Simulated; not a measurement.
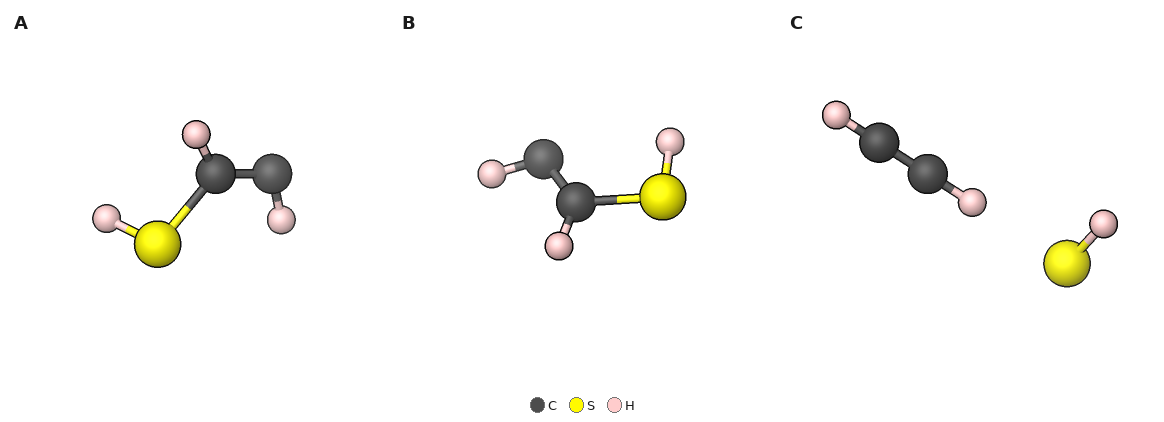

3 stationary structures of one formula. Charge −1, singlet. Geometries: PBE0-D4/def2-TZVPD. Electronic energies: PBE0-D4/def2-TZVPD, without zero-point energy. No frequency run is at hand to confirm each as a minimum.

Which structure is the most stable?

C is lowest; A lies 14.6 kcal/mol above it (C1), B lies 15.8 kcal/mol above it (Cs).

Cost: 3 timed runs behind this (inputs of 6 atoms) took 16 to 33 s of wall time each, on 2 threads of Arm Neoverse V1. The hosts were shared, so the times are rough. The program was a development build.
